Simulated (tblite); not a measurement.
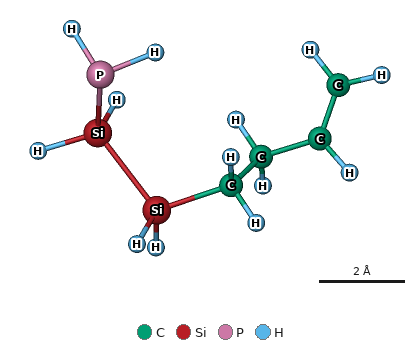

The structure as given in the input (ball-and-stick view, seen on its broad side).

**Run report: C$_{4}$H$_{13}$PSi$_{2}$, geometry relaxation**

- system: C$_{4}$H$_{13}$PSi$_{2}$, SMILES C=CCC[SiH2][SiH2]P
- method: GFN2-xTB geometry optimisation, gas phase (tblite 0.8.0)

It belongs to a series of runs on one base structure; here: H on Si replaced by PH2.

## The input
```
{"job": {"kind": "relax", "xc": "GFN2-xTB", "basis": "xTB"}, "charge": 0, "multiplicity": 1}
C      2.893200     1.571400     0.013000
C      2.585200     0.275300     0.086400
C      1.345800    -0.349000    -0.452200
C      0.487800    -0.951900     0.654500
Si    -1.109300    -1.772900     0.124200
Si    -2.570500    -0.180500    -0.694800
P     -2.977600     1.394400     0.820400
H      2.223200     2.288600    -0.460400
H      3.815800     1.957400     0.429900
H      3.292900    -0.400300     0.586600
H      0.754600     0.403200    -1.009700
H      1.618300    -1.119500    -1.180800
H      0.247400    -0.189600     1.420000
H      1.087100    -1.720600     1.182900
H     -1.719300    -2.472000     1.277000
H     -0.813600    -2.785400    -0.917900
H     -3.859100    -0.784000    -1.092500
H     -1.972400     0.499800    -1.869700
H     -1.718900     2.035200     0.779300
H     -3.615800     2.311100    -0.032200
```

The first line tells a small driver script what to run in tblite; the rest is the geometry in Å.

Command:
```bash
OMP_NUM_THREADS=1 python <driver script> task.json out
```

## Output
```
step      E/eV     max force
  0    -574.42496    1.187
  1    -574.47861    0.576
  2    -574.49571    0.451
  3    -574.50786    0.272
  4    -574.52086    0.285
  5    -574.52992    0.221
  6    -574.53566    0.202
  7    -574.53867    0.111
  8    -574.54129    0.140
  9    -574.54421    0.159
 10    -574.54698    0.126
 11    -574.54898    0.106
 12    -574.55027    0.080
 13    -574.55106    0.069
 14    -574.55153    0.044
 15    -574.55183    0.036
 16    -574.55209    0.037
 17    -574.55236    0.042
 18    -574.55260    0.039
 19    -574.55279    0.031
 20    -574.55296    0.032
 21    -574.55312    0.032
 22    -574.55326    0.031
 23    -574.55338    0.026
 24    -574.55347    0.025
 25    -574.55356    0.022
 26    -574.55364    0.024
 27    -574.55374    0.027
 28    -574.55383    0.022
 29    -574.55393    0.023
 30    -574.55403    0.019
 31    -574.55411    0.026
 32    -574.55418    0.026
 33    -574.55425    0.025
 34    -574.55434    0.024
 35    -574.55445    0.030
 36    -574.55455    0.030
 37    -574.55463    0.022
 38    -574.55469    0.022
 39    -574.55476    0.021
 40    -574.55481    0.019
 41    -574.55486    0.017
 42    -574.55492    0.021
 43    -574.55500    0.028
 44    -574.55512    0.032
 45    -574.55525    0.025
 46    -574.55537    0.028
 47    -574.55546    0.023
 48    -574.55555    0.025
 49    -574.55565    0.029
 50    -574.55575    0.026
 51    -574.55585    0.025
 52    -574.55598    0.028
 53    -574.55616    0.039
 54    -574.55644    0.042
 55    -574.55675    0.041
 56    -574.55700    0.034
 57    -574.55720    0.037
 58    -574.55741    0.047
 59    -574.55764    0.040
 60    -574.55788    0.034
 61    -574.55810    0.034
 62    -574.55836    0.056
 63    -574.55871    0.072
 64    -574.55911    0.063
 65    -574.55943    0.035
 66    -574.55964    0.029
 67    -574.55983    0.031
 68    -574.56002    0.033
 69    -574.56016    0.023
 70    -574.56024    0.019
 71    -574.56028    0.019
 72    -574.56035    0.026
 73    -574.56048    0.032
 74    -574.56066    0.039
 75    -574.56086    0.031
 76    -574.56101    0.032
 77    -574.56115    0.030
 78    -574.56130    0.033
 79    -574.56153    0.031
 80    -574.56175    0.031
 81    -574.56198    0.040
 82    -574.56223    0.041
 83    -574.56250    0.036
 84    -574.56273    0.031
 85    -574.56293    0.029
 86    -574.56311    0.032
 87    -574.56331    0.030
 88    -574.56349    0.027
 89    -574.56365    0.024
 90    -574.56380    0.033
 91    -574.56396    0.035
 92    -574.56415    0.036
 93    -574.56433    0.026
 94    -574.56446    0.028
 95    -574.56459    0.033
 96    -574.56475    0.042
 97    -574.56489    0.034
 98    -574.56499    0.022
 99    -574.56506    0.020
100    -574.56512    0.020
101    -574.56519    0.024
102    -574.56527    0.022
103    -574.56535    0.026
104    -574.56544    0.029
105    -574.56557    0.036
106    -574.56577    0.049
107    -574.56601    0.041
108    -574.56623    0.035
109    -574.56638    0.031
110    -574.56651    0.028
111    -574.56668    0.039
112    -574.56692    0.038
113    -574.56723    0.039
114    -574.56750    0.028
115    -574.56768    0.036
116    -574.56779    0.036
117    -574.56788    0.024
118    -574.56797    0.022
119    -574.56807    0.023
120    -574.56816    0.026
121    -574.56824    0.015
122    -574.56828    0.016
123    -574.56832    0.017
124    -574.56837    0.019
125    -574.56843    0.022
126    -574.56849    0.019
127    -574.56854    0.017
128    -574.56858    0.015
129    -574.56863    0.021
130    -574.56869    0.021
131    -574.56873    0.014
132    -574.56877    0.012
133    -574.56879    0.012
134    -574.56882    0.020
135    -574.56886    0.022
136    -574.56890    0.016
137    -574.56893    0.012
138    -574.56896    0.012
139    -574.56900    0.024
140    -574.56908    0.033
141    -574.56917    0.033
142    -574.56927    0.024
143    -574.56935    0.022
144    -574.56943    0.019
145    -574.56949    0.020
146    -574.56955    0.022
147    -574.56960    0.015
148    -574.56964    0.017
149    -574.56968    0.016
150    -574.56971    0.011
151    -574.56973    0.009
```

## Trajectory as extended XYZ (Å, eV, eV/Å), 5 of the 152 frames kept, from step=0 to step=151
```
20
Properties=species:S:1:pos:R:3:forces:R:3 step=0 energy=-574.42496
C     2.8932    1.5714    0.0130   -0.3200  -0.5610   0.0010
C     2.5852    0.2753    0.0864    0.7040   0.6580   0.2230
C     1.3458   -0.3490   -0.4522   -0.4190   0.3800  -0.4550
C     0.4878   -0.9519    0.6545    0.6730  -0.2290   0.9510
Si   -1.1093   -1.7729    0.1242   -0.7090  -0.4360  -0.3420
Si   -2.5705   -0.1805   -0.6948    0.1800  -0.0460  -0.4780
P    -2.9776    1.3944    0.8204   -0.0330   0.5530   0.2620
H     2.2232    2.2886   -0.4604    0.2820  -0.2400   0.1520
H     3.8158    1.9574    0.4299   -0.2460  -0.0360  -0.1160
H     3.2929   -0.4003    0.5866   -0.3910   0.2030  -0.2320
H     0.7546    0.4032   -1.0097    0.2200  -0.1650   0.2610
H     1.6183   -1.1195   -1.1808   -0.0080  -0.0980   0.1280
H     0.2474   -0.1896    1.4200    0.2100  -0.1520  -0.3420
H     1.0871   -1.7206    1.1829   -0.0810   0.3820  -0.1360
H    -1.7193   -2.4720    1.2770    0.2100   0.0210  -0.1230
H    -0.8136   -2.7854   -0.9179   -0.0150   0.1130   0.2160
H    -3.8591   -0.7840   -1.0925    0.1280   0.2370   0.0280
H    -1.9724    0.4998   -1.8697   -0.2250  -0.1170  -0.0080
H    -1.7189    2.0352    0.7793   -0.5280  -0.2270  -0.1840
H    -3.6158    2.3111   -0.0322    0.3670  -0.2410   0.1960
20
Properties=species:S:1:pos:R:3:forces:R:3 step=38 energy=-574.55469
C     2.8675    1.5616    0.0079    0.0050   0.0070  -0.0060
C     2.5818    0.2756    0.0825   -0.0020   0.0000   0.0000
C     1.3216   -0.3455   -0.4288   -0.0110   0.0030   0.0030
C     0.5197   -0.9729    0.7157   -0.0040  -0.0040  -0.0030
Si   -1.1098   -1.7688    0.1174    0.0140  -0.0090   0.0080
Si   -2.5445   -0.1588   -0.7515    0.0080  -0.0040   0.0090
P    -2.9675    1.3787    0.8313    0.0070   0.0050  -0.0010
H     2.1977    2.2641   -0.4616   -0.0040   0.0000  -0.0010
H     3.7823    1.9702    0.4016    0.0040   0.0000   0.0090
H     3.2691   -0.4099    0.5628    0.0010   0.0070  -0.0030
H     0.7186    0.4106   -0.9376   -0.0040   0.0000   0.0020
H     1.5727   -1.1233   -1.1562   -0.0040   0.0050   0.0060
H     0.3027   -0.1996    1.4577    0.0000  -0.0160  -0.0110
H     1.1449   -1.7145    1.2176   -0.0210   0.0070  -0.0030
H    -1.6906   -2.4960    1.2541    0.0090  -0.0040  -0.0040
H    -0.7653   -2.7752   -0.8974   -0.0080   0.0000   0.0070
H    -3.8717   -0.6794   -1.1035   -0.0030   0.0020  -0.0030
H    -2.0582    0.5011   -1.9758   -0.0030   0.0020  -0.0040
H    -1.7316    1.9905    0.7459    0.0040   0.0030   0.0000
H    -3.5446    2.3022   -0.0180    0.0110  -0.0040  -0.0050
20
Properties=species:S:1:pos:R:3:forces:R:3 step=76 energy=-574.56101
C     2.7770    1.6183    0.0212   -0.0030   0.0100   0.0100
C     2.4904    0.3325    0.0943   -0.0150   0.0130   0.0250
C     1.2195   -0.2857   -0.3931    0.0040  -0.0150   0.0060
C     0.4897   -1.0213    0.7342   -0.0140  -0.0180   0.0020
Si   -1.1190   -1.8462    0.1211   -0.0020  -0.0140  -0.0010
Si   -2.5156   -0.2009   -0.7444    0.0100  -0.0140  -0.0030
P    -2.7308    1.4409    0.7753   -0.0080  -0.0010  -0.0080
H     2.0979    2.3264   -0.4255   -0.0130   0.0000  -0.0030
H     3.7006    2.0233    0.3978    0.0140  -0.0050   0.0010
H     3.1885   -0.3575    0.5525    0.0040   0.0080  -0.0110
H     0.5719    0.4856   -0.8187    0.0140   0.0010   0.0070
H     1.4538   -1.0022   -1.1859    0.0090  -0.0060  -0.0180
H     0.2577   -0.3121    1.5329    0.0060   0.0160  -0.0140
H     1.1638   -1.7616    1.1680   -0.0010  -0.0160   0.0000
H    -1.6988   -2.6070    1.2353    0.0030   0.0190   0.0070
H    -0.7548   -2.8364   -0.9025    0.0000   0.0070  -0.0060
H    -3.8922   -0.6382   -1.0102    0.0020   0.0070   0.0150
H    -2.0430    0.3574   -2.0241   -0.0150   0.0060   0.0000
H    -1.4398    1.9139    0.6440    0.0080  -0.0040  -0.0060
H    -3.2218    2.3812   -0.1083   -0.0020   0.0060  -0.0010
20
Properties=species:S:1:pos:R:3:forces:R:3 step=113 energy=-574.56723
C     2.6714    1.6655    0.1071   -0.0050   0.0140   0.0000
C     2.4606    0.3630    0.1154    0.0060  -0.0090  -0.0080
C     1.2253   -0.3025   -0.4029    0.0130   0.0080   0.0030
C     0.5028   -1.0710    0.7070   -0.0100  -0.0060  -0.0050
Si   -1.1265   -1.8653    0.1088   -0.0010  -0.0380  -0.0080
Si   -2.5420   -0.2131   -0.7089   -0.0110   0.0110  -0.0030
P    -2.5536    1.5361    0.7035    0.0180  -0.0050  -0.0130
H     1.9470    2.3539   -0.2986    0.0040   0.0010  -0.0020
H     3.5751    2.1035    0.4965   -0.0180  -0.0070   0.0060
H     3.2034   -0.3047    0.5336   -0.0040  -0.0120   0.0000
H     0.5584    0.4505   -0.8304   -0.0120   0.0100  -0.0120
H     1.5015   -0.9990   -1.2000   -0.0090  -0.0070   0.0010
H     0.2889   -0.3811    1.5273    0.0000   0.0050   0.0090
H     1.1754   -1.8306    1.1074    0.0140  -0.0060   0.0220
H    -1.6928   -2.6330    1.2270    0.0160   0.0240  -0.0140
H    -0.7958   -2.8455   -0.9365    0.0010   0.0090   0.0060
H    -3.9563   -0.6062   -0.7897    0.0280   0.0060   0.0000
H    -2.1928    0.2396   -2.0683   -0.0130   0.0000   0.0190
H    -1.2377    1.8996    0.4873   -0.0230  -0.0030  -0.0080
H    -3.0174    2.4507   -0.2213    0.0050   0.0060   0.0070
20
Properties=species:S:1:pos:R:3:forces:R:3 step=151 energy=-574.56973
C     2.5944    1.6737    0.1672    0.0020   0.0040   0.0020
C     2.4475    0.3637    0.1100   -0.0010  -0.0060   0.0010
C     1.2377   -0.3328   -0.4249   -0.0050  -0.0030  -0.0030
C     0.4975   -1.0699    0.6957    0.0000  -0.0020   0.0040
Si   -1.1182   -1.8810    0.0863   -0.0010   0.0060   0.0000
Si   -2.5417   -0.2109   -0.6821   -0.0010   0.0050  -0.0030
P    -2.3993    1.5704    0.6822    0.0040  -0.0020  -0.0060
H     1.8386    2.3466   -0.2056   -0.0020  -0.0010  -0.0040
H     3.4743    2.1336    0.5835    0.0030   0.0070   0.0000
H     3.2199   -0.2883    0.4981    0.0010  -0.0010   0.0040
H     0.5708    0.3962   -0.8931    0.0010   0.0090  -0.0010
H     1.5395   -1.0539   -1.1894    0.0020  -0.0040  -0.0060
H     0.2611   -0.3525    1.4865    0.0030  -0.0030   0.0050
H     1.1675   -1.8092    1.1378   -0.0030  -0.0020   0.0060
H    -1.6797   -2.6628    1.1949    0.0030  -0.0020   0.0050
H    -0.7773   -2.8444   -0.9694   -0.0010   0.0000  -0.0080
H    -3.9663   -0.5642   -0.6459   -0.0070  -0.0050  -0.0010
H    -2.2893    0.2023   -2.0738    0.0020  -0.0010   0.0040
H    -1.1188    1.9287    0.3115    0.0020   0.0010  -0.0020
H    -2.9633    2.4654   -0.2054   -0.0030   0.0020   0.0040
```

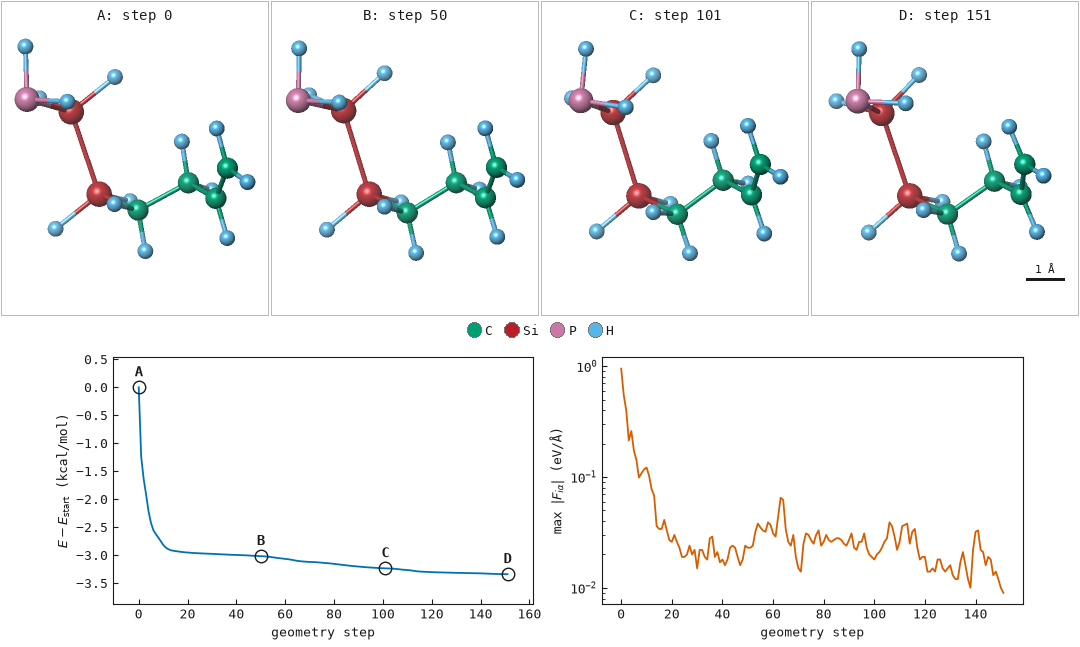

Frames of the relaxation (ball-and-stick view, seen at a tilt) above the curves, on which the letters mark them (steps are counted from 0).

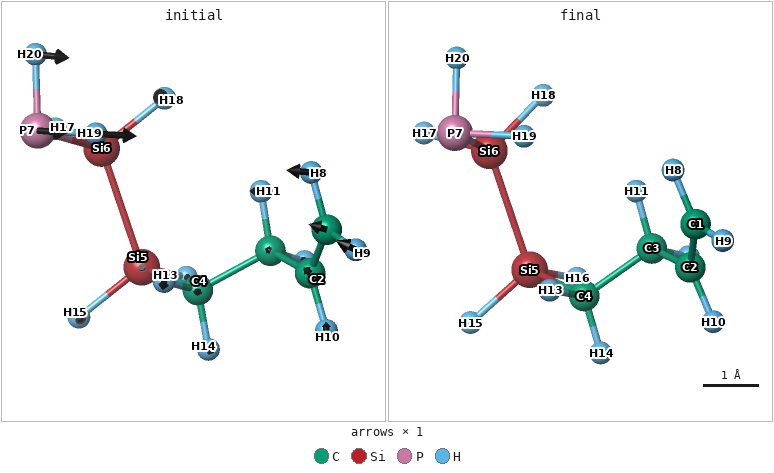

Before (left) and after (right) the relaxation, at one scale (ball-and-stick view, seen at a tilt). The black arrows give the displacements, at true length. H19 moves most after the best rigid fit: 0.76 Å. Largest moves by element: H 0.76 Å, P 0.62 Å, C 0.35 Å, Si 0.12 Å. Among the contacts that change: C4–Si5 1.872 → 1.908 Å, P7–H19 1.413 → 1.380 Å, Si6–P7 2.223 → 2.248 Å, C2–H10 1.099 → 1.083 Å. Among the angles that change: P7–Si6–H17 108.2° → 103.7°, C3–C4–Si5 116.6° → 112.3°, Si5–C4–H14 107.0° → 111.2°. After 151 geometry steps the energy has fallen by 3.34 kcal/mol. Largest force component: 0.95 eV/Å at the start, 0.009 eV/Å at the end. (Atoms are counted from 1 in the order of the input.)

## Results in brief

| quantity | value |
| --- | --- |
| outcome | converged |
| total energy | −574.5697 eV |
| hardware | 1 CPU thread, shared host |
| wall time | 1.2 s |
| peak memory | 0.18 GiB |

Hardware: one thread of Arm Neoverse V2. The machine was shared with other jobs.
